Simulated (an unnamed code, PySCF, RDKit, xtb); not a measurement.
# CHLiS: a search for the lowest isomer, part 2 of 2

Task: start from the formula CHLiS, draw up candidate structures, narrow them down in stages, and characterise the one that lies lowest at 298.15 K.

xtb, the unnamed code and PySCF; isolated molecules. Earlier steps stand in the parts before.

**13. Frequencies after a tight-binding relaxation (GFN2-xTB)**

File start.xyz:

```xyz
4
c988a
C      0.087362    -0.930576     0.621823
Li     0.294856    -2.489106     1.705819
S     -1.173173    -1.898907     0.128950
H      0.120168     0.036771     0.084656
```

The run is started by

```
$ xtb start.xyz --gfn 2 --ohess tight
```

Log (excerpt; [...] marks lines left out):

```text
* xtb version 6.7.1
[...]
          :  # basis functions                  19          :
[...]
          :  # electrons                        12          :
[...]
          :  Hamiltonian                  GFN2-xTB          :
[...]
          :  net charge                          0          :
          :  unpaired electrons                  0          :
[...]
   *** convergence criteria satisfied after 13 iterations ***
[...]
   *** GEOMETRY OPTIMIZATION CONVERGED AFTER 8 ITERATIONS ***
[...]
   *** convergence criteria satisfied after 3 iterations ***
[...]
         ::                     SUMMARY                     ::
         :::::::::::::::::::::::::::::::::::::::::::::::::::::
         :: total energy              -6.090644938412 Eh    ::
         :: gradient norm              0.000111552232 Eh/a0 ::
         :: HOMO-LUMO gap              1.058351213867 eV    ::
         ::.................................................::
         :: SCC energy                -6.137664491648 Eh    ::
         :: -> isotropic ES            0.037259212595 Eh    ::
         :: -> anisotropic ES         -0.001657183289 Eh    ::
         :: -> anisotropic XC          0.004625664317 Eh    ::
         :: -> dispersion             -0.001469499563 Eh    ::
         :: repulsion energy           0.047019553236 Eh    ::
         :: add. restraining           0.000000000000 Eh    ::
         :: total charge               0.000000000000 e     ::
         :::::::::::::::::::::::::::::::::::::::::::::::::::::
[...]
         6        2.0000           -0.3123361              -8.4991 (HOMO)
         7                         -0.2734425              -7.4407 (LUMO)
[...]
     #   Z          covCN         q      C6AA      α(0)
     1   6          2.665    -0.164    32.228     9.289
     2   3          1.510     0.506    34.067    17.654
     3  16          1.721    -0.375   157.479    21.123
     4   1          0.925     0.033     2.548     2.496
Molecule has the following symmetry elements: (sigma)
It seems to be the Cs point group
[...]
          | TOTAL ENERGY               -6.090644938412 Eh   |
          | TOTAL ENTHALPY             -6.071599875627 Eh   |
          | TOTAL FREE ENERGY          -6.101649086665 Eh   |
          | GRADIENT NORM               0.000111455685 Eh/α |
[...]
```

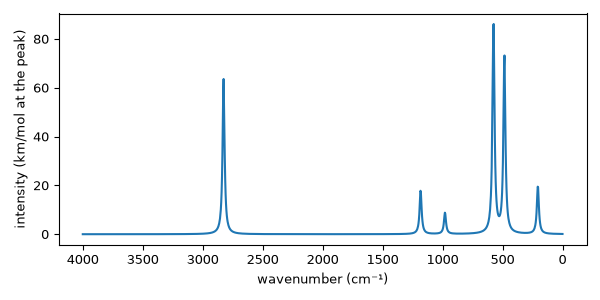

Harmonic infrared spectrum, unscaled, lines broadened by 10 cm⁻¹.

**14. Electronic excitations (TD-B3LYP/def2-SVPD)**

An in-house driver calls PySCF's response routines at TD-B3LYP/def2-SVPD; it has no typed input.

Log:

```text
coarse grid: 4408 points
cycle   1  E = -444.1989599090  dE =  1.025e-01  |g| = 2.575e-01  |ddm| = 2.286e+00
cycle   2  E = -444.1868636697  dE =  1.210e-02  |g| = 3.374e-01  |ddm| = 9.159e-01
cycle   3  E = -444.2204385732  dE = -3.357e-02  |g| = 9.692e-02  |ddm| = 4.306e-01
cycle   4  E = -444.2232609058  dE = -2.822e-03  |g| = 2.152e-02  |ddm| = 1.315e-01
cycle   5  E = -444.2234033174  dE = -1.424e-04  |g| = 2.970e-03  |ddm| = 2.866e-02
cycle   6  E = -444.2234061879  dE = -2.871e-06  |g| = 7.233e-04  |ddm| = 5.433e-03
final grid: 39176 points
cycle   7  E = -444.2593271002  dE = -2.532e-05  |g| = 4.284e-03  |ddm| = 4.170e-02
cycle   8  E = -444.2593115422  dE =  1.556e-05  |g| = 8.399e-03  |ddm| = 1.245e-02
cycle   9  E = -444.2593324322  dE = -2.089e-05  |g| = 1.141e-03  |ddm| = 8.582e-03
cycle  10  E = -444.2593328675  dE = -4.353e-07  |g| = 1.295e-04  |ddm| = 1.782e-03
cycle  11  E = -444.2593328726  dE = -5.043e-09  |g| = 3.587e-05  |ddm| = 1.998e-04
cycle  12  E = -444.2593328730  dE = -4.566e-10  |g| = 7.295e-06  |ddm| = 6.058e-05
converged SCF energy = -444.2593328730

Static polarisability (au): isotropic 46.864, principal 33.515 48.360 58.717

Singlet excitations
state   eV       nm        f      main configurations
  1   2.0189    614.1   0.00087   H->L 1.00
  2   3.0465    407.0   0.02300   H->L+1 0.99
  3   4.4560    278.2   0.00028   H->L+2 0.93
  4   4.7334    261.9   0.11457   H->L+3 0.93
  5   4.7380    261.7   0.00220   H-1->L 0.94
  6   4.8858    253.8   0.00539   H->L+4 0.92
  7   5.6645    218.9   0.00754   H->L+5 0.88
  8   5.9712    207.6   0.02502   H-2->L+1 0.98

Triplet excitations (Tamm-Dancoff, eV): 1.2458 2.9839 3.6372
```

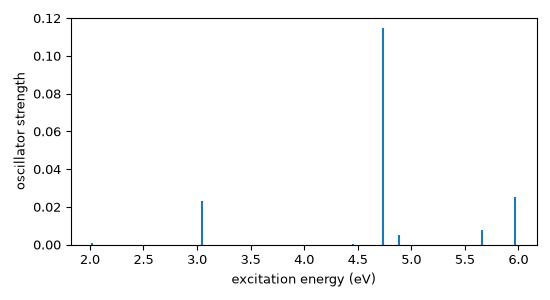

Vertical excitations as sticks.

The roots found:

| excited state | energy (eV) | strength |
| --- | --- | --- |
| 1 | 2.019 | 0.0009 |
| 2 | 3.046 | 0.0230 |
| 3 | 4.456 | 0.0003 |
| 4 | 4.733 | 0.1146 |
| 5 | 4.738 | 0.0022 |
| 6 | 4.886 | 0.0054 |
| 7 | 5.665 | 0.0075 |
| 8 | 5.971 | 0.0250 |

**15. NMR shieldings (GIAO PBE0/pcSseg-1)**

An in-house driver calls PySCF's response routines at GIAO PBE0/pcSseg-1; it has no typed input.

Log:

```text
coarse grid: 4408 points
cycle   1  E = -444.1206853655  dE =  1.101e-01  |g| = 2.372e-01  |ddm| = 1.891e+00
cycle   2  E = -444.1242068844  dE = -3.522e-03  |g| = 2.342e-01  |ddm| = 5.843e-01
cycle   3  E = -444.1393244262  dE = -1.512e-02  |g| = 6.049e-02  |ddm| = 2.616e-01
cycle   4  E = -444.1400491012  dE = -7.247e-04  |g| = 3.648e-02  |ddm| = 8.596e-02
cycle   5  E = -444.1404216968  dE = -3.726e-04  |g| = 1.737e-03  |ddm| = 3.546e-02
cycle   6  E = -444.1404225858  dE = -8.890e-07  |g| = 6.246e-04  |ddm| = 3.934e-03
final grid: 39176 points
cycle   7  E = -444.1485775508  dE = -1.936e-05  |g| = 8.562e-03  |ddm| = 1.959e-02
cycle   8  E = -444.1485115225  dE =  6.603e-05  |g| = 1.728e-02  |ddm| = 2.063e-02
cycle   9  E = -444.1485978921  dE = -8.637e-05  |g| = 6.289e-04  |ddm| = 1.486e-02
cycle  10  E = -444.1485980275  dE = -1.354e-07  |g| = 1.700e-04  |ddm| = 1.044e-03
cycle  11  E = -444.1485980340  dE = -6.510e-09  |g| = 4.897e-05  |ddm| = 2.074e-04
cycle  12  E = -444.1485980348  dE = -7.699e-10  |g| = 7.533e-06  |ddm| = 6.201e-05
converged SCF energy = -444.1485980348

GIAO shielding tensors (ppm)
atom      isotropic    diamagn.    paramagn.     s11        s22        s33       span
  0 C     -390.771     249.587    -640.358  -1113.110   -253.569    194.365   1307.475
  1 Li      84.591     101.602     -17.011     76.137     82.722     94.915     18.778
  2 S     -820.840    1056.457   -1877.297  -2611.581   -564.095    713.155   3324.736
  3 H        6.695      29.739     -23.045    -27.659     23.701     24.042     51.702
```

Isotropic shieldings (absolute, not shifts):

| atoms | shielding (ppm) |
| --- | --- |
| C1 | -390.8 |
| Li2 | 84.6 |
| S3 | -820.8 |
| H4 | 6.69 |

**16. The cation at the same geometry (PBE0/def2-TZVPD)**

File input.yaml:

```yaml
crystal:
  periodic: [false, false, false]
  atoms:
    - symbol: C
      position_ang: [0.087362, -0.930576, 0.621823]
    - symbol: Li
      position_ang: [0.294856, -2.489106, 1.705819]
    - symbol: S
      position_ang: [-1.173173, -1.898907, 0.128950]
    - symbol: H
      position_ang: [0.120168, 0.036771, 0.084656]
basis:
  gaussian:
    orbitals: def2-TZVPD
total_charge: 1
magnetization:
  spin_polarized: true
  initial_magnetization: 1
hamiltonian:
  xc: pbe0
```

The run is started by

```
$ dft run input.yaml --threads 1 --pin off --max-ram 2610MiB --events-out events.jsonl --progress --plain --runs-dir runs
```

Log:

```text
Warning: RAYON_NUM_THREADS=1 ignored (pool sized by the plan → 1); use --threads N
[... 2 set-up lines as earlier in the session ...]
  parameter a = 0.25
  parameter kappa = 0.804
  parameter beta = 0.06672455060314922
  exchange = (1 - a)*pbe_x(kappa = kappa, mu = beta*pi^2/3) + a*exact_x
  correlation = pbe_c(beta = beta)
705 factors; their error is unknown
mean field evaluation 1: about -12068.8452 eV, gradient 4.8e1 eV
mean field evaluation 2: about -12046.0773 eV, gradient 7.0e1 eV
mean field evaluation 4: about -12079.5906 eV, gradient 6.1e0 eV
mean field evaluation 8: about -12079.7634 eV, gradient 1.1e-1 eV
mean field evaluation 16: about -12079.7887 eV, gradient 2.4e-3 eV
mean field -12079.78873770 eV, -443.9240481357 hartree, gradient 1.4e-5 eV, S^2 0.756158; 0 other end points of the search recorded, 0 dependent functions left out
reference -12079.78876518 eV, -443.9240491455 hartree; 13, 12 occupied and 96, 97 virtual orbitals, 705 factors
Total energy: -12079.78876518 eV, -443.9240491455 hartree
```

It took 4.5 s on 1 thread of Arm Neoverse V1, shared host.

Difference from the parent: 7.61 eV.

**17. The anion at the same geometry (PBE0/def2-TZVPD)**

File input.yaml:

```yaml
crystal:
  periodic: [false, false, false]
  atoms:
    - {symbol: C, position_ang: [0.087362, -0.930576, 0.621823]}
    - {symbol: Li, position_ang: [0.294856, -2.489106, 1.705819]}
    - {symbol: S, position_ang: [-1.173173, -1.898907, 0.128950]}
    - {symbol: H, position_ang: [0.120168, 0.036771, 0.084656]}
basis:
  gaussian: {orbitals: def2-TZVPD}
scf: {lower_state_search: "off"}
hamiltonian: {xc: {name: PBE0}}
total_charge: -1
magnetization: {spin_polarized: true, initial_magnetization: 1}
```

The run is started by

```
$ dft run input.yaml --threads 1 --pin off --max-ram 2610MiB --events-out events.jsonl --progress --plain --runs-dir runs
```

Log (excerpt; [...] marks lines left out):

```text
Warning: RAYON_NUM_THREADS=1 ignored (pool sized by the plan → 1); use --threads N
[... 2 set-up lines as earlier in the session ...]
[...]
705 factors; their error is unknown
[...]
mean field -12087.52862434 eV, -444.2084837234 hartree, gradient 3.4e-6 eV, S^2 0.750253; 0 other end points of the search recorded, 0 dependent functions left out
reference -12087.52866647 eV, -444.2084852714 hartree; 14, 13 occupied and 95, 96 virtual orbitals, 705 factors
Total energy: -12087.52866647 eV, -444.2084852714 hartree
Checks for a lower state left out: stability, starts, cluster_reference, orbital_swaps, neighbouring_geometries, increment
```

It took 2.9 s on 1 thread of Arm Neoverse V1, shared host.

Parent less the species with the added electron: 0.13 eV.

**18. The triplet at the same geometry (PBE0/def2-TZVPD)**

Changes to input.yaml since step 17:

```diff
@@ -8,6 +8,8 @@
 basis:
-  gaussian: {orbitals: def2-TZVPD}
-scf: {lower_state_search: "off"}
-hamiltonian: {xc: {name: PBE0}}
-total_charge: -1
-magnetization: {spin_polarized: true, initial_magnetization: 1}
+  gaussian:
+    orbitals: def2-TZVPD
+magnetization:
+  spin_polarized: true
+  initial_magnetization: 2
+hamiltonian:
+  xc: {name: PBE0}
```

The run is started by

```
$ dft run input.yaml --threads 1 --pin off --max-ram 2610MiB --events-out events.jsonl --progress --plain --runs-dir runs
```

Log (excerpt; [...] marks lines left out):

```text
Warning: RAYON_NUM_THREADS=1 ignored (pool sized by the plan → 1); use --threads N
[... 7 set-up lines as earlier in the session ...]
705 factors; their error is unknown
mean field evaluation 1: about -12078.1147 eV, gradient 4.0e1 eV
mean field evaluation 2: about -12050.7296 eV, gradient 6.6e1 eV
mean field evaluation 4: about -12086.0591 eV, gradient 5.0e0 eV
mean field evaluation 8: about -12086.2075 eV, gradient 1.4e-1 eV
mean field evaluation 16: about -12086.2348 eV, gradient 7.4e-4 eV
mean field -12086.23482482 eV, -444.1609374678 hartree, gradient 7.0e-5 eV, S^2 2.013263; 0 other end points of the search recorded, 0 dependent functions left out
reference -12086.23488203 eV, -444.1609395702 hartree; 14, 12 occupied and 95, 97 virtual orbitals, 705 factors
Total energy: -12086.23488203 eV, -444.1609395702 hartree
```

Wall time 3.9 s (1 thread of Arm Neoverse V1, shared host).

It lies 1.16 eV above the singlet.

**19. Stability of the closed-shell solution (PBE0/def2-SVP)**

File input.py:

```python
from pyscf import gto, dft

mol = gto.M(
    atom='''
C      0.087362    -0.930576     0.621823
Li     0.294856    -2.489106     1.705819
S     -1.173173    -1.898907     0.128950
H      0.120168     0.036771     0.084656
''',
    basis='def2-svp',
    verbose=3,
    max_memory=1860,
)

mf = dft.RKS(mol)
mf.xc = 'pbe0'
mf = mf.density_fit(auxbasis='def2-universal-jkfit')
mf.grids.level = 3
mf.max_cycle = 100
mf.kernel()
if not mf.converged:
    mf = mf.newton().run(mf.mo_coeff, mf.mo_occ)

e_tot = mf.e_tot
print('E(%s) = %.9f' % ('PBE0', e_tot))
mo_i, mo_e, stable_i, stable_e = mf.stability(internal=True, external=True, return_status=True)
print('stable: internal', stable_i, 'external', stable_e)
```

The run is started by

```
$ OMP_NUM_THREADS=1 python input.py
```

Log:

```text
converged SCF energy = -444.016369271128
E(PBE0) = -444.016369271
<class 'pyscf.df.df_jk.DFRKS'> wavefunction is stable in the internal stability analysis
<class 'pyscf.df.df_jk.DFRKS'> wavefunction is stable in the real -> complex stability analysis
<class 'pyscf.df.df_jk.DFRKS'> wavefunction is stable in the RHF/RKS -> UHF/UKS stability analysis
stable: internal True external True
```

**20. Outcome**

The summary covers parts 1 to 2.

| quantity | value |
| --- | --- |
| lowest structure found | [Li]1[CH][S]1 ‡, singlet, Cs |
| next finalist | [H]1[Li][S][C]1 ‡, singlet, 21.3 kcal/mol higher in G |
| share at equilibrium, among the finalists | 100.0 % |
| funnel | 14 starts, 4 minima at GFN2-xTB, 7 screening runs, 3 relaxed, 3 ranked |
| harmonic wavenumbers, lowest and highest (PBE0-D3(BJ)/def2-SVP) | 413 and 3066 cm⁻¹ |
| rotational constants, same geometry | 0.9142, 0.4941, 0.3207 cm⁻¹ |
| dipole moment (PBE0/def2-TZVPD) | 4.16 D |
| HOMO energy (PBE0/def2-TZVPD) | -5.30 eV |
| LUMO energy (PBE0/def2-TZVPD) | -1.55 eV |
| HOMO–LUMO gap (PBE0/def2-TZVPD) | 3.75 eV |
| lowest excitation (TD-B3LYP/def2-SVPD) | 2.02 eV (f = 0.001) |
| strongest of the states computed, same level | 4.73 eV (f = 0.115) |
| lowest triplet excitation, same level, Tamm-Dancoff | 1.25 eV |
| vertical ionisation energy | 7.61 eV |
| vertical electron affinity | 0.13 eV |
| vertical triplet less singlet | +1.16 eV |

What this shows: The search ends on `[Li]1[CH][S]1` ‡. The next finalist is drawn with the same bonds, or is the same ion pair with the metal elsewhere. r2SCAN-D4/def2-SVP, PBE0-D3(BJ)/def2-SVP, HF/def2-TZVPP and MP2/def2-TZVPP already put its bonding pattern lowest among the structures in one piece. A large T1 diagnostic among the finalists warns that one reference determinant may not suffice. It concerns: the winner; the finalist [H]1[Li][S][C]1 ‡ (singlet). The search is not exhaustive (a finite list of starts, one conformer a finalist), so a lower isomer can't be ruled out. Bonds to the alkali or alkaline-earth atom are largely ionic, and its place along soft bends is ill-defined.

‡ marks the bonded skeleton alone, with all bonds drawn single: no Lewis structure was assigned that passes a check against the bond lengths.
